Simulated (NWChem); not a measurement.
# Excited-state calculation, with input and output: SiH2IF (part 1 of 2)

SiH2IF, computed with TDA (BP86)/def2-SVPD, RKS, core potentials def2-SVPD (NWChem 7.3.0).

The geometry comes from this level: PBE0-D4/def2-TZVP.

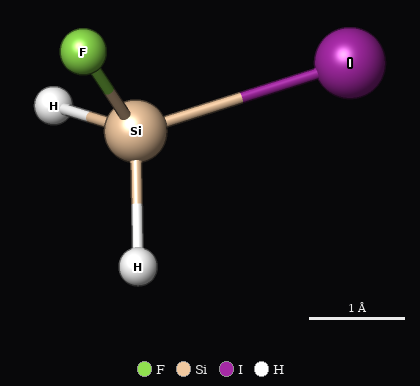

**Figure 1.** The structure (ball-and-stick view, seen at a tilt). Bond lengths as drawn: F–Si 1.59 Å, H–Si 1.48 Å and I–Si 2.42 Å.

### Input
```
start fh2isi
title "FH2ISi excited"
memory stack 880 mb heap 220 mb global 1100 mb
geometry noautosym nocenter noautoz
   F     -0.417100    -0.253200     1.547200
   Si     0.136500    -0.141300     0.058300
   I     -1.229900     1.421900    -1.188000
   H      0.040100    -1.472100    -0.573900
   H      1.520200     0.371000     0.115000
end
basis "ao basis" spherical bse
   F library def2-SVPD
   Si library def2-SVPD
   I library def2-SVPD
   H library def2-SVPD
end
ecp bse
   I library def2-SVPD
end
dft
   xc becke88 perdew86
   grid fine
   convergence energy 1e-08
   iterations 100
   mulliken
   noprint "final vectors analysis"
end
tddft
   cis
   nroots 4
   notriplet
end
task tddft
```

Machine: 1 thread of Intel Xeon (Sapphire Rapids), 16 GiB of memory available, shared host.

Launch command:
```bash
nwchem fh2isi.nw > fh2isi.out
```

### Log
```
Northwest Computational Chemistry Package (NWChem) 7.3.0
             --------------------------------------------------------

           Job information
           ---------------

    nwchem branch   = 7.3.0
    use scalapack   = T
    input           = fh2isi.nw
    prefix          = fh2isi.
    data base       = ./fh2isi.db
    status          = startup
    nproc           =        1

           Memory information
           ------------------

    heap     =     28835834 doubles =      220.0 Mbytes
    stack    =    115343359 doubles =      880.0 Mbytes
    global   =    144179200 doubles =     1100.0 Mbytes (distinct from heap & stack)
    total    =    288358393 doubles =     2200.0 Mbytes
    verify   = yes
    hardfail = no

           Directory information
           ---------------------

  0 permanent = .
  0 scratch   = .

                                NWChem Input Module
                                -------------------

                                  --------------

 Scaling coordinates for geometry "geometry" by  1.889725989
 (inverse scale =  0.529177249)

                             Geometry "geometry" -> ""
                             -------------------------

 Output coordinates in angstroms (scale by  1.889725989 to convert to a.u.)

  No.       Tag          Charge          X              Y              Z
 ---- ---------------- ---------- -------------- -------------- --------------
    1 F                    9.0000    -0.41710000    -0.25320000     1.54720000
    2 Si                  14.0000     0.13650000    -0.14130000     0.05830000
    3 I                   53.0000    -1.22990000     1.42190000    -1.18800000
    4 H                    1.0000     0.04010000    -1.47210000    -0.57390000
    5 H                    1.0000     1.52020000     0.37100000     0.11500000

      Atomic Mass
      -----------

      F                 18.998400
      Si                27.976930
      I                126.900400
      H                  1.007825

 Effective nuclear repulsion energy (a.u.)     311.8064319860

            Nuclear Dipole moment (a.u.)
            ----------------------------
        X                 Y               Z
 ---------------- ---------------- ----------------
  -123.7152582122   132.2857324882   -91.9954516035

            XYZ format geometry
            -------------------
     5
 geometry
 F                    -0.41710000    -0.25320000     1.54720000
 Si                    0.13650000    -0.14130000     0.05830000
 I                    -1.22990000     1.42190000    -1.18800000
 H                     0.04010000    -1.47210000    -0.57390000
 H                     1.52020000     0.37100000     0.11500000

 ==============================================================================
                                internuclear distances
 ------------------------------------------------------------------------------
       center one      |      center two      | atomic units |  angstroms
 ------------------------------------------------------------------------------
    2 Si               |   1 F                |     3.00925  |     1.59243
    3 I                |   2 Si               |     4.57607  |     2.42155
    4 H                |   2 Si               |     2.79015  |     1.47648
    5 H                |   2 Si               |     2.79033  |     1.47658
 ------------------------------------------------------------------------------
                         number of included internuclear distances:          4
 ==============================================================================

 ==============================================================================
                                 internuclear angles
 ------------------------------------------------------------------------------
        center 1       |       center 2       |       center 3       |  degrees
 ------------------------------------------------------------------------------
    1 F                |   2 Si               |   3 I                |   109.29
    1 F                |   2 Si               |   4 H                |   108.32
    1 F                |   2 Si               |   5 H                |   108.32
    3 I                |   2 Si               |   4 H                |   108.94
    3 I                |   2 Si               |   5 H                |   108.94
    4 H                |   2 Si               |   5 H                |   112.98
 ------------------------------------------------------------------------------
                            number of included internuclear angles:          6
 ==============================================================================

                      Basis "ao basis" -> "" (spherical)
                      -----
  [basis functions not shown]

 Summary of "ao basis" -> "" (spherical)
 ------------------------------------------------------------------------------
       Tag                 Description            Shells   Functions and Types
 ---------------- ------------------------------  ------  ---------------------
 F                         def2-SVPD                 9       23   4s3p2d
 Si                        def2-SVPD                10       24   5s3p2d
 I                         def2-SVPD                13       35   5s5p3d
 H                         def2-SVPD                 4        8   2s2p

                 ECP       "ecp basis" -> "" (cartesian)
                -----
  [basis functions not shown]

                                 NWChem DFT Module
                                 -----------------

 Summary of "ao basis" -> "ao basis" (spherical)
 ------------------------------------------------------------------------------
       Tag                 Description            Shells   Functions and Types
 ---------------- ------------------------------  ------  ---------------------
 F                         def2-SVPD                 9       23   4s3p2d
 Si                        def2-SVPD                10       24   5s3p2d
 I                         def2-SVPD                13       35   5s5p3d
 H                         def2-SVPD                 4        8   2s2p

  Caching 1-el integrals
  itol2e modified to match energy
  convergence criterion.
  tol_rho modified to match energy
  convergence criterion.

            General Information
            -------------------
          SCF calculation type: DFT
          Wavefunction type:  closed shell.
          No. of atoms     :     5
          No. of electrons :    50
           Alpha electrons :    25
            Beta electrons :    25
          Charge           :     0
          Spin multiplicity:     1
          Use of symmetry is: off; symmetry adaption is: off
          Maximum number of iterations: 100
          AO basis - number of functions:    98
                     number of shells:    40
          Convergence on energy requested:  1.00D-08
          Convergence on density requested:  1.00D-05
          Convergence on gradient requested:  5.00D-04

              XC Information
              --------------
                    Becke 1988 Exchange Functional  1.000
                Perdew 1981 Correlation Functional  1.000 local
                Perdew 1986 Correlation Functional  1.000 non-local

             Grid Information
             ----------------
          Grid used for XC integration:  fine
          Radial quadrature: Mura-Knowles
          Angular quadrature: Lebedev.
          Tag              B.-S. Rad. Rad. Pts. Rad. Cut. Ang. Pts.
          ---              ---------- --------- --------- ---------
          F                   0.50       70          13.0       590
          Si                  1.10      123          13.0       770
          I                   1.40      141          12.0       974
          H                   0.35       60          12.0       590
          Grid pruning is: on
          Number of quadrature shells:   454
          Spatial weights used:  Erf1

          Convergence Information
          -----------------------
          Convergence aids based upon iterative change in
          total energy or number of iterations.
          Levelshifting, if invoked, occurs when the
          HOMO/LUMO gap drops below (HL_TOL):  1.00D-02
          DIIS, if invoked, will attempt to extrapolate
          using up to (NFOCK): 10 stored Fock matrices.

                    Damping( 0%)  Levelshifting(0.5)       DIIS
                  --------------- ------------------- ---------------
          dE  on:    start            ASAP                start
          dE off:    2 iters        100 iters           100 iters

      Screening Tolerance Information
      -------------------------------
          Density screening/tol_rho:  1.00D-11
          AO Gaussian exp screening on grid/accAOfunc:  18
          CD Gaussian exp screening on grid/accCDfunc:  20
          XC Gaussian exp screening on grid/accXCfunc:  20
          Schwarz screening/accCoul:  1.00D-09

      Superposition of Atomic Density Guess
      -------------------------------------

 Sum of atomic energies:        -736.16131739

      Non-variational initial energy
      ------------------------------

 Total energy =    -686.251629
 1-e energy   =   -1409.908416
 2-e energy   =     547.020775
 HOMO         =      -0.338832
 LUMO         =       0.029672

   Time after variat. SCF:      0.5

     ---------------------------------------------
      Total Density - Mulliken Population Analysis
     ---------------------------------------------

    Atom       Charge   Shell Charges
 -----------   ------   -------------------------------------------------------
    1 F    9     9.72   1.99  1.15  0.77  0.05  3.52  2.10  0.12  0.00  0.01
    2 Si  14    13.07   2.00  1.99  0.92  0.15  0.03  5.93  0.88  0.94  0.20  0.03
    3 I   25    25.34   0.22  1.83  1.23  0.67 -0.01  3.13  2.92  2.66  2.60  0.06  9.82  0.19  0.01
    4 H    1     0.94   0.70  0.22  0.01  0.00
    5 H    1     0.94   0.70  0.22  0.01  0.00
   Time prior to 1st pass:      0.5

 Grid_pts file          = ./fh2isi.gridpts.0
 Record size in doubles =  12289        No. of grid_pts per rec  =   3070
 Max. records in memory =    160        Max. recs in file   = *********

           Memory utilization after 1st SCF pass:
           Heap Space remaining (MW):        0.00                 452
          Stack Space remaining (MW):      115.34           115342692
```

Timing: the NWChem run behind this (5 atoms in its input) needed 69 s on one thread of Intel Xeon Platinum 8488C (Sapphire Rapids). The machine was shared with other jobs, which can slow a run.
